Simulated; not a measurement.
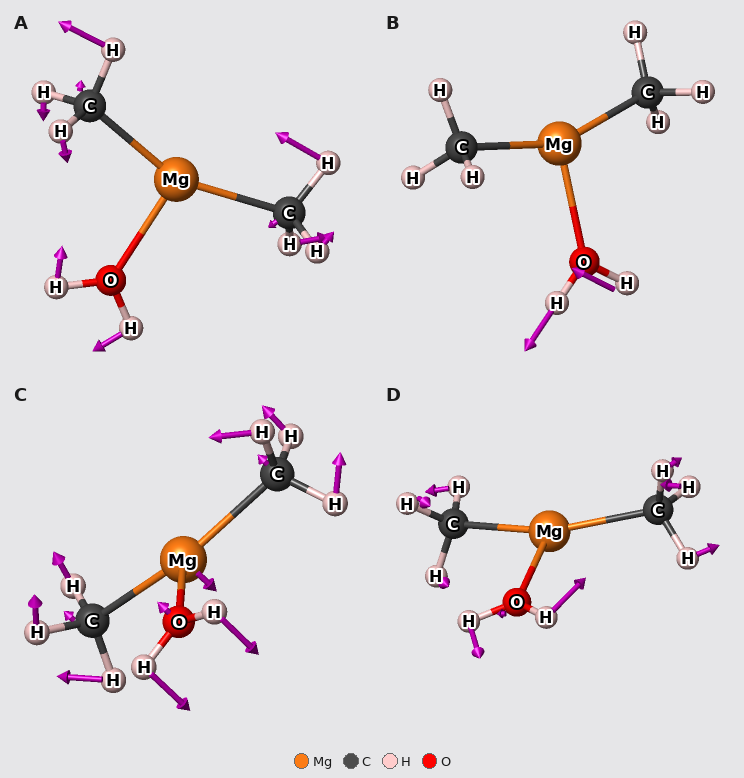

4 normal modes of one molecule or complex, as arrows. Harmonic vibrations computed with RKS PBE0-D4/def2-TZVP at a stationary point of the same level.

### Match the panels to the wavenumbers 144 cm⁻¹, 371 cm⁻¹, 531 cm⁻¹, 3950 cm⁻¹.

A: 531 cm⁻¹, H–C–Mg bending
B: 3950 cm⁻¹, out-of-phase stretching of 2 O–H bonds
C: 144 cm⁻¹
D: 371 cm⁻¹, H–O–Mg bending

The PBE0-D4/def2-TZVP vibrational analysis behind this (12 atoms in its input) took 88 s (wall time) on 4 threads of Intel Xeon Platinum 8375C. The host was shared, so the time is rough. The program was a development build.
